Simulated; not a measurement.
SiC wire along [111], 38 atoms a period, H-terminated: electronic bands.

Method: DFT PBE, plane waves, PAW; bands of a perfect wire; PAW set soft_1. Run with cutoff 420 eV, 1×1×11 k-mesh, Fermi-Dirac occupations, smearing width 0.05 eV, PAW set soft 1. The program's warnings: k point list ram cut and xc potential rough in thin density.

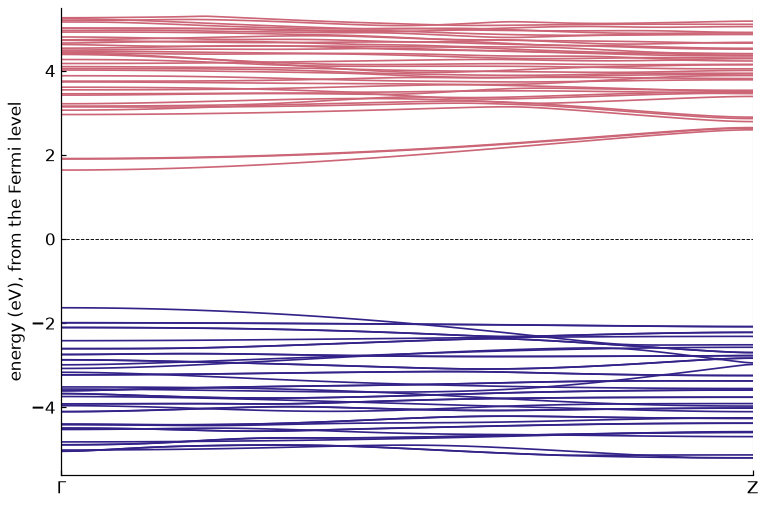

Electronic bands along the path; lines of filled and empty bands in two colours.

Q: Describe the result.

The 182 valence electrons fill 91 bands exactly, which allows a gap. On this path the gap is direct, 3.27 eV, with the valence top at Γ and the conduction bottom at Γ.

The electronic bands at the labelled points (eV, zero at the Fermi level; v1 is the highest filled band, c1 the lowest empty one):

| point | v4 | v3 | v2 | v1 | c1 | c2 | c3 | c4 |
| --- | --- | --- | --- | --- | --- | --- | --- | --- |
| Γ | -2.10 | -1.99 | -1.99 | -1.64 | 1.64 | 1.90 | 1.91 | 2.96 |
| Z | -2.22 | -2.22 | -2.09 | -2.08 | 2.59 | 2.63 | 2.65 | 2.79 |

Cost of the run (SCF, bands and DOS, PBE, Si19H30C19, 68 atoms, k-mesh 1×1×11, cutoff 420 eV): 12 min of wall time on 8 threads of Arm Neoverse V1, shared host.

[Hosts, paths, dates, database ids (printed as entryN), source tags and the programs' standing remarks are cut or masked in the printed files.]
